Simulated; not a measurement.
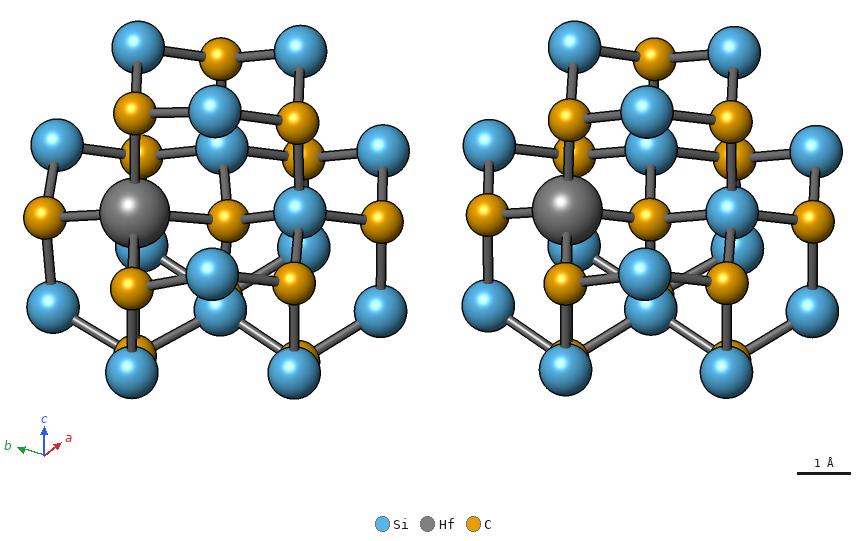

Two geometries of a defect cell of composition Si₄₇HfC₄₈ (cell charge +1), drawn at one scale. One is the start of a relaxation, the other its converged end. A ball-and-stick model of the atoms within 4.2 Å of the atom that moves most (axes of the cell of the calculation (origin shifted)), seen from a free direction.

Level of theory: DFT, PBEsol, PAW, plane waves. Settings: plane-wave cutoff 420 eV; k-point mesh 1 × 1 × 1; mesh shifted by (0.25, 0.25, 0.25); collinear spin; atoms relaxed in a fixed cell; force threshold 0.03 eV/Å; at most 80 steps.

Q: Which one is relaxed?

A: The left one is the relaxed one. The largest move is that of a C atom, 0.25 Å along [3 −2 −1]. By element the largest moves are C 0.25 Å, Si 0.08 Å, Hf 0.06 Å. The cell stays as it was. Some distances before and after: C–Hf 1.870 → 2.091 Å, C–Hf 1.914 → 2.110 Å, C–Hf 1.920 → 2.084 Å, C–Hf 3.164 → 3.026 Å. Among the angles between lasting bonds that change: Si–C–Hf 109.6° → 102.3°, C–Si–C 110.2° → 103.2°, Si–C–Si 108.4° → 114.7°. After 5 geometry steps the energy has fallen by 3.752 eV per cell of the calculation. The largest force component goes from 6.5 to 0.0036 eV/Å. Cost: 2.6 min on 7 threads of Arm Neoverse-V2, peak memory 3.3 GiB.

Limits of the set-up: the cell is charged, on a uniform background, and energies carry no finite-size correction.
